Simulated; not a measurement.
GeH₃ClO: geometry relaxation

The run: geometry relaxation of GeH₃ClO. Method and program: RKS LDA/def2-SVP.

The input holds or restrains some coordinates. It belongs to a series of runs on one base structure; here: pulled along the bonds that form and break, towards end A. Figures and captions count atoms from 1; the log counts them from 0 in places.

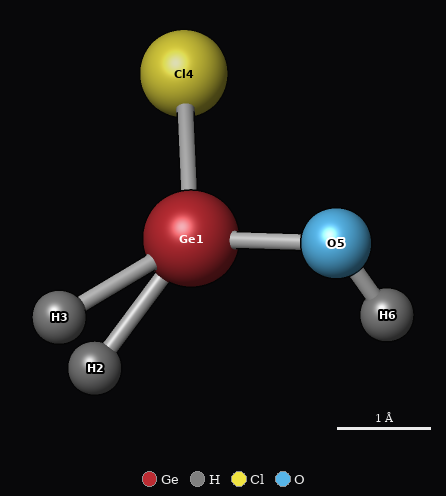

*The structure as given in the input (ball-and-stick view, seen at a tilt; atoms are numbered from 1 in the order of the input). Sticks mark near contacts.*

Bond lengths as drawn: Cl–Ge 2.22 Å, Ge–H 1.75 Å, Ge–O 1.77 Å and H–O 1.01 Å.

Input
```yaml
crystal:
  periodic: [false, false, false]
  atoms:
    - { symbol: Ge, position_ang: [0.0, 0.0, 0.0] }
    - { symbol: H, position_ang: [1.0763, 0.0, 1.3798] }
    - { symbol: H, position_ang: [1.6596, 0.0, 0.5553] }
    - { symbol: Cl, position_ang: [-1.0456, 1.8115, -0.7393] }
    - { symbol: O, position_ang: [-0.8337, -1.4443, -0.5894] }
    - { symbol: H, position_ang: [-1.2883, -1.91, 0.183] }
basis:
  gaussian: { orbitals: def2-SVP }
hamiltonian:
  xc: lda
relax:
  f_tol: 0.15
  max_steps: 25
  restrain:
    - { distance: [1, 2], at: 1.86, k: 30.0 }
    - { distance: [0, 1], at: 1.55, k: 30.0 }
    - { distance: [0, 2], at: 1.55, k: 30.0 }
```

Machine: 1 thread of Intel Xeon (Sapphire Rapids), 32 GiB of memory available, shared host.

Launched with:
```bash
dft run input.yaml --threads 1 --pin off --max-ram 2048MiB --backend cpu --events-out ev --progress --plain --runs-dir out
```

Output
```
The last accepted step is kept in [file] (removed where the run ends without a failure and the disk answers)
Engine: dft, x86_64-unknown-linux-gnu
Functional definition: SPW92
  exchange = slater_x
  correlation = pw_c
863 factors; their error is unknown
mean field evaluation 1: about -70971.5047 eV, gradient 6.2e1 eV
mean field evaluation 2: about -70848.7965 eV, gradient 1.9e2 eV
mean field evaluation 4: about -70975.9271 eV, gradient 2.8e1 eV
mean field evaluation 8: about -70979.1775 eV, gradient 5.5e0 eV
mean field evaluation 16: about -70979.2752 eV, gradient 7.8e-2 eV
mean field -70979.27521703 eV, -2608.4402527452 hartree, gradient 1.6e-5 eV, S^2 0.000000; 1 other end points of the search recorded, 0 dependent functions left out
the calculation of the forces begins
reference -70979.27524420 eV, -2608.4402537434 hartree; 30, 30 occupied and 49, 49 virtual orbitals, 863 factors
relax step   1: F+E_penalty+E_count = -70979.27521703 eV  Δ(F+E_penalty+E_count) = +0.000e0 eV  max|allowed force component| = 3.594e0 eV/Å  E_restraint = 12.03809692 eV  max|allowed force component, restraints' pulls added| = 2.632e1 eV/Å  Δτ_max = 0.0000 Å  (109 SCF iters, accepted)
  distance H 1 - H 2 = 1.0100 Å
  distance Ge 0 - H 1 = 1.7499 Å
  distance Ge 0 - H 2 = 1.7500 Å
these checks for a lower state are left out or cut short: starts, cluster_reference, orbital_swaps, neighbouring_geometries, increment
863 factors; their error is unknown
mean field evaluation 32: about -70980.2930 eV, gradient 1.1e1 eV
mean field -70980.80455000 eV, -2608.4964546951 hartree, gradient 1.6e-5 eV, S^2 0.000000; 1 other end points of the search recorded, 0 dependent functions left out
the calculation of the forces begins
reference -70980.80457756 eV, -2608.4964557081 hartree; 30, 30 occupied and 49, 49 virtual orbitals, 863 factors
relax step   2: F+E_penalty+E_count = -70980.80455000 eV  Δ(F+E_penalty+E_count) = -1.529e0 eV  max|allowed force component| = 3.267e0 eV/Å  E_restraint = 3.96389637 eV  max|allowed force component, restraints' pulls added| = 1.578e1 eV/Å  Δτ_max = 0.1950 Å  (42 SCF iters, accepted)
  distance H 1 - H 2 = 1.3797 Å
  distance Ge 0 - H 1 = 1.6821 Å
  distance Ge 0 - H 2 = 1.6769 Å
these checks for a lower state are left out or cut short: starts, cluster_reference, orbital_swaps, neighbouring_geometries, increment
863 factors; their error is unknown
mean field -70982.12420522 eV, -2608.5449511298 hartree, gradient 1.0e-5 eV, S^2 0.000000; 0 other end points of the search recorded, 0 dependent functions left out
the calculation of the forces begins
reference -70982.12423311 eV, -2608.5449521550 hartree; 30, 30 occupied and 49, 49 virtual orbitals, 863 factors
relax step   3: F+E_penalty+E_count = -70982.12420522 eV  Δ(F+E_penalty+E_count) = -1.320e0 eV  max|allowed force component| = 2.357e0 eV/Å  E_restraint = 0.36315007 eV  max|allowed force component, restraints' pulls added| = 5.574e0 eV/Å  Δτ_max = 0.1946 Å  (34 SCF iters, accepted)
  distance H 1 - H 2 = 1.7324 Å
  distance Ge 0 - H 1 = 1.6135 Å
  distance Ge 0 - H 2 = 1.6125 Å
these checks for a lower state are left out or cut short: starts, cluster_reference, orbital_swaps, neighbouring_geometries, increment
863 factors; their error is unknown
mean field -70982.96453829 eV, -2608.5758328007 hartree, gradient 5.5e-5 eV, S^2 0.000000; 0 other end points of the search recorded, 0 dependent functions left out
the calculation of the forces begins
reference -70982.96456599 eV, -2608.5758338185 hartree; 30, 30 occupied and 49, 49 virtual orbitals, 863 factors
relax step   4: F+E_penalty+E_count = -70982.96453829 eV  Δ(F+E_penalty+E_count) = -8.403e-1 eV  max|allowed force component| = 1.672e0 eV/Å  E_restraint = 0.04194183 eV  max|allowed force component, restraints' pulls added| = 1.106e0 eV/Å  Δτ_max = 0.1936 Å  (30 SCF iters, accepted)
  distance H 1 - H 2 = 1.9124 Å
  distance Ge 0 - H 1 = 1.5438 Å
  distance Ge 0 - H 2 = 1.5469 Å
these checks for a lower state are left out or cut short: starts, cluster_reference, orbital_swaps, neighbouring_geometries, increment
863 factors; their error is unknown
mean field -70983.06405928 eV, -2608.5794901297 hartree, gradient 1.8e-5 eV, S^2 0.000000; 0 other end points of the search recorded, 0 dependent functions left out
the calculation of the forces begins
reference -70983.06408682 eV, -2608.5794911416 hartree; 30, 30 occupied and 49, 49 virtual orbitals, 863 factors
relax step   5: F+E_penalty+E_count = -70983.06405928 eV  Δ(F+E_penalty+E_count) = -9.952e-2 eV  max|allowed force component| = 1.659e0 eV/Å  E_restraint = 0.08413134 eV  max|allowed force component, restraints' pulls added| = 6.394e-1 eV/Å  Δτ_max = 0.0844 Å  (27 SCF iters, accepted)
  distance H 1 - H 2 = 1.9282 Å
  distance Ge 0 - H 1 = 1.5294 Å
  distance Ge 0 - H 2 = 1.5271 Å
these checks for a lower state are left out or cut short: starts, cluster_reference, orbital_swaps, neighbouring_geometries, increment
863 factors; their error is unknown
mean field evaluation 64: about -70982.9810 eV, gradient 7.6e0 eV
mean field -70983.08365015 eV, -2608.5802100808 hartree, gradient 2.1e-5 eV, S^2 0.000000; 0 other end points of the search recorded, 0 dependent functions left out
the calculation of the forces begins
reference -70983.08367770 eV, -2608.5802110934 hartree; 30, 30 occupied and 49, 49 virtual orbitals, 863 factors
relax step   6: F+E_penalty+E_count = -70983.08365015 eV  Δ(F+E_penalty+E_count) = -1.959e-2 eV  max|allowed force component| = 1.693e0 eV/Å  E_restraint = 0.09163615 eV  max|allowed force component, restraints' pulls added| = 1.447e-1 eV/Å  Δτ_max = 0.1126 Å  (27 SCF iters, accepted)
  distance H 1 - H 2 = 1.9302 Å
  distance Ge 0 - H 1 = 1.5272 Å
  distance Ge 0 - H 2 = 1.5243 Å
```

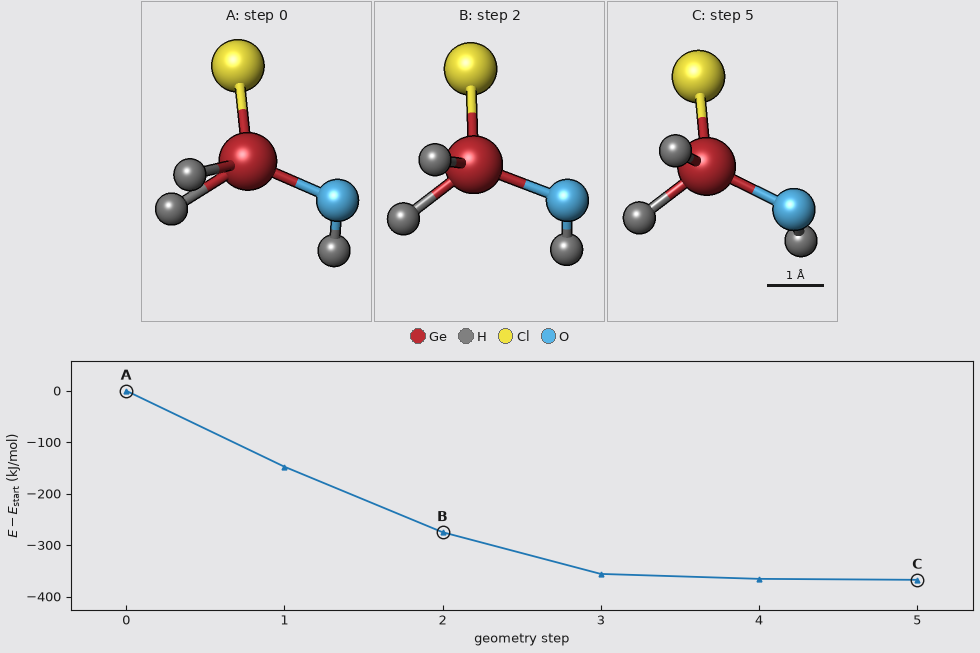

*Frames of the restrained relaxation (ball-and-stick view, seen at a tilt) above the curves, on which the letters mark them (the first geometry is step 0 here and step 1 in the log).*

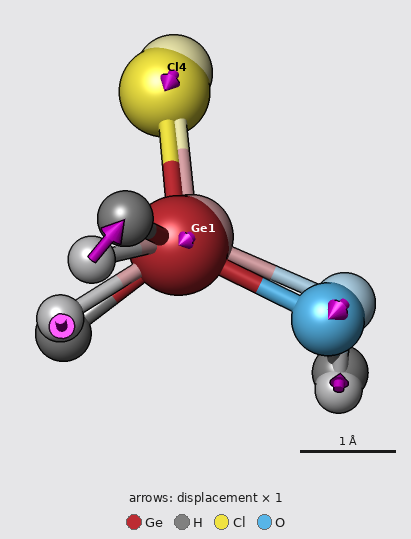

*Start (faint) and end (solid) with the displacements as pink arrows, at true length (ball-and-stick view, seen at a tilt). The two geometries are laid on each other by the best rigid fit.*

H3 moves most after the best rigid fit: 0.57 Å. Largest moves by element: H 0.57 Å, O 0.33 Å, Cl 0.26 Å, Ge 0.21 Å. Distances before and after: Ge1–H3 1.750 → 1.524 Å, Ge1–H2 1.750 → 1.527 Å, Ge1–Cl4 2.218 → 2.133 Å, O5–H6 1.010 → 0.980 Å. Among the angles that change: H2–Ge1–H3 33.5° → 78.5°, H2–Ge1–Cl4 123.5° → 114.9°, H2–Ge1–O5 123.5° → 116.3°. After 5 geometry steps the energy has fallen by 367.5 kJ/mol. The largest force component goes from 3.6 to 1.7 eV/Å. (Atoms are counted from 1 in the order of the input.)

```
863 factors; their error is unknown
mean field -70983.08365015 eV, -2608.5802100808 hartree, gradient 2.1e-5 eV, S^2 0.000000; 1 other end points of the search recorded, 0 dependent functions left out
the calculation of the forces begins
reference -70983.08367770 eV, -2608.5802110934 hartree; 30, 30 occupied and 49, 49 virtual orbitals, 863 factors
Total energy: -70983.08367770 eV, -2608.5802110934 hartree
Atom 0 at     0.163474    -0.029541     0.120700 Å, force     0.820211     0.003168     0.715001 eV/Å
Atom 1 at     0.603207     0.032176     1.581933 Å, force    -1.303095     0.039576     1.109321 eV/Å
Atom 2 at     1.679102     0.049709    -0.020497 Å, force     0.385202    -0.129563    -1.692849 eV/Å
Atom 3 at    -0.902200     1.685201    -0.568803 Å, force    -0.034419    -0.039923    -0.012941 eV/Å
Atom 4 at    -0.577243    -1.531448    -0.406241 Å, force    -0.000810    -0.002305    -0.073607 eV/Å
Atom 5 at    -1.398041    -1.748896     0.082308 Å, force     0.132911     0.129046    -0.044926 eV/Å
Dipole moment:    -0.132527    -0.159543     0.236494 e Å
```

Trajectory as extended XYZ (Å, eV, eV/Å), 6 frames, from step=1 to step=6
```
6
Properties=species:S:1:pos:R:3:forces:R:3 step=1 energy=-70979.27522
Ge    0.0000    0.0000    0.0000    1.9823   0.9652   0.9588
H     1.0763    0.0000    1.3798   -3.2207  -0.0228   1.5907
H     1.6596    0.0000    0.5553    0.0765   0.0775  -3.5939
Cl   -1.0456    1.8115   -0.7393    0.8408  -0.9781   0.7293
O    -0.8337   -1.4443   -0.5894   -0.1794  -0.7795   1.3091
H    -1.2883   -1.9100    0.1830    0.5005   0.7377  -0.9941
6
Properties=species:S:1:pos:R:3:forces:R:3 step=2 energy=-70980.80455
Ge    0.0705    0.0003    0.0457    1.6941   0.3890   1.1442
H     0.9206   -0.0002    1.4971   -3.0870   0.0078   0.9192
H     1.7158    0.0011    0.3697   -0.3646   0.0581  -3.2669
Cl   -1.0310    1.7949   -0.7273    0.9957  -1.2282   0.7320
O    -0.8224   -1.4352   -0.5732    0.3684   0.2238   1.0682
H    -1.2853   -1.9037    0.1774    0.3934   0.5494  -0.5967
6
Properties=species:S:1:pos:R:3:forces:R:3 step=3 energy=-70982.12421
Ge    0.1409    0.0000    0.1051    0.5634   0.0182   0.4930
H     0.7566    0.0002    1.5965   -2.2570   0.0273   0.5146
H     1.7518    0.0029    0.1784   -0.4348   0.0271  -2.3565
Cl   -1.0015    1.7587   -0.7084    1.0468  -1.1755   0.7337
O    -0.8032   -1.4125   -0.5530    0.8266   0.7369   0.8723
H    -1.2762   -1.8922    0.1706    0.2552   0.3660  -0.2571
6
Properties=species:S:1:pos:R:3:forces:R:3 step=4 energy=-70982.96454
Ge    0.1212   -0.0087    0.1163    0.9857  -0.3916   0.3050
H     0.5869    0.0182    1.5880   -1.4991  -0.0248   0.8892
H     1.6639    0.0270    0.0077    0.0957  -0.0393  -1.6716
Cl   -0.8623    1.7597   -0.6034    0.0822  -0.3009   0.1363
O    -0.6569   -1.4980   -0.5098   -0.2382   0.4011   1.1059
H    -1.2845   -1.8410    0.1906    0.5738   0.3556  -0.7649
6
Properties=species:S:1:pos:R:3:forces:R:3 step=5 energy=-70983.06406
Ge    0.1458   -0.0184    0.1136    0.9420  -0.2539   0.5016
H     0.5743    0.0214    1.5812   -1.3530  -0.0078   1.0585
H     1.6675    0.0213   -0.0072    0.3768  -0.0295  -1.6588
Cl   -0.8874    1.7068   -0.5792   -0.0546   0.0382  -0.0195
O    -0.6113   -1.5033   -0.4801   -0.3409   0.1113   0.6394
H    -1.3205   -1.7706    0.1611    0.4297   0.1416  -0.5211
6
Properties=species:S:1:pos:R:3:forces:R:3 step=6 energy=-70983.08365
Ge    0.1635   -0.0295    0.1207    0.8202   0.0032   0.7150
H     0.6032    0.0322    1.5819   -1.3031   0.0396   1.1093
H     1.6791    0.0497   -0.0205    0.3852  -0.1296  -1.6928
Cl   -0.9022    1.6852   -0.5688   -0.0344  -0.0399  -0.0129
O    -0.5772   -1.5314   -0.4062   -0.0008  -0.0023  -0.0736
H    -1.3980   -1.7489    0.0823    0.1329   0.1290  -0.0449
```

Summary

```csv
quantity,value
outcome,converged under the restraints of the input
total energy,−70983.0837 eV
mean-field energy,−70983.0837 eV
"largest force (length of the vector) at the end, held atoms and coordinates included",1.741 eV/Å
wall time,7.5 s
peak memory,0.15 GiB
```
